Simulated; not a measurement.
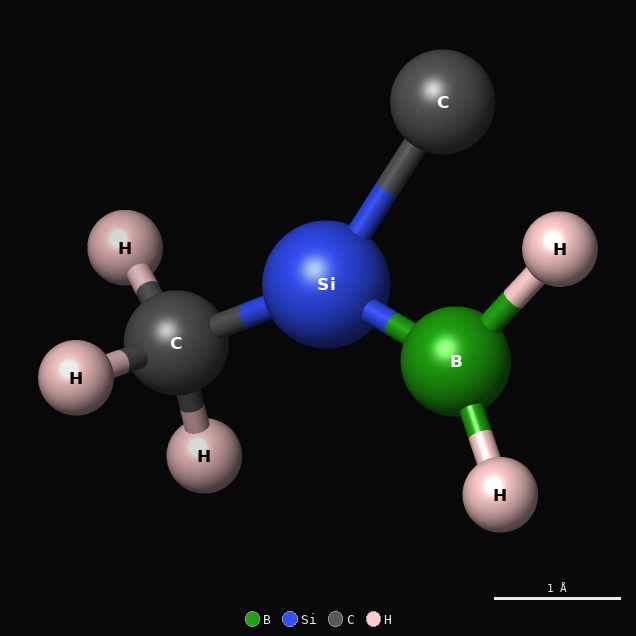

Starting geometry of the run.

The calculation was set up as follows.

```yaml
crystal:
  periodic: [false, false, false]
  atoms:
    - {symbol: B, position_ang: [1.265551, 0.474095, 0.311583]}
    - {symbol: Si, position_ang: [-0.081354, 0.251333, -0.181542]}
    - {symbol: C, position_ang: [0.216664, 1.829159, -0.912884]}
    - {symbol: C, position_ang: [-1.105034, -0.814044, -0.062541]}
    - {symbol: H, position_ang: [1.719447, 1.613496, -0.096209]}
    - {symbol: H, position_ang: [2.113223, -0.040339, 0.970648]}
    - {symbol: H, position_ang: [-1.931491, -0.698274, -0.766978]}
    - {symbol: H, position_ang: [-0.666008, -1.804914, -0.207959]}
    - {symbol: H, position_ang: [-1.530997, -0.810523, 0.945881]}
basis:
  gaussian: {orbitals: def2-SVP}
hamiltonian: {xc: pbe, dispersion: d4}
relax: {f_tol: 0.03, max_steps: 250}
```

Command:

```sh
dft run in.yaml --threads 2 --pin off --events-out ev --progress --plain --max-ram 4352MiB
```

Output (its end):

```
956 factors; their error is unknown
mean field -10694.47449689 eV, -393.0146887856 hartree, gradient 1.1e-5 eV, S^2 0.000000; 1 other end points of the search recorded, 0 dependent functions left out
the calculation of the forces begins
reference -10694.47453220 eV, -393.0146900830 hartree; 18, 18 occupied and 67, 67 virtual orbitals, 956 factors
Total energy: -10694.64728221 eV, -393.0210385290 hartree
Atom 0 at     1.890051     0.577393     0.588045 Å, force     0.003010     0.005226    -0.001156 eV/Å
Atom 1 at     0.184873    -0.185342     0.195852 Å, force    -0.002475    -0.000909    -0.000686 eV/Å
Atom 2 at     0.953083     1.306008    -0.329091 Å, force     0.000616    -0.002163     0.000256 eV/Å
Atom 3 at    -1.487320    -0.999114    -0.134014 Å, force    -0.000642    -0.005185    -0.006074 eV/Å
Atom 4 at     0.959362     2.247202    -0.902574 Å, force    -0.000873    -0.000770     0.002628 eV/Å
Atom 5 at     2.967943     0.568837     1.135022 Å, force    -0.001562    -0.001626    -0.000947 eV/Å
Atom 6 at    -2.051876    -0.453041    -0.914195 Å, force     0.001975     0.002211     0.003379 eV/Å
Atom 7 at    -1.340813    -2.052813    -0.445863 Å, force     0.001490    -0.000264     0.002892 eV/Å
Atom 8 at    -2.075301    -1.009142     0.806818 Å, force    -0.001537     0.003481    -0.000292 eV/Å
Dipole moment:    -0.517295    -0.221551    -0.119464 e Å
```

Timing: the calculation behind this (9 atoms in its input) needed 19 s of wall time on 2 threads of Arm Neoverse V2. The host was shared, and the program was a development build.
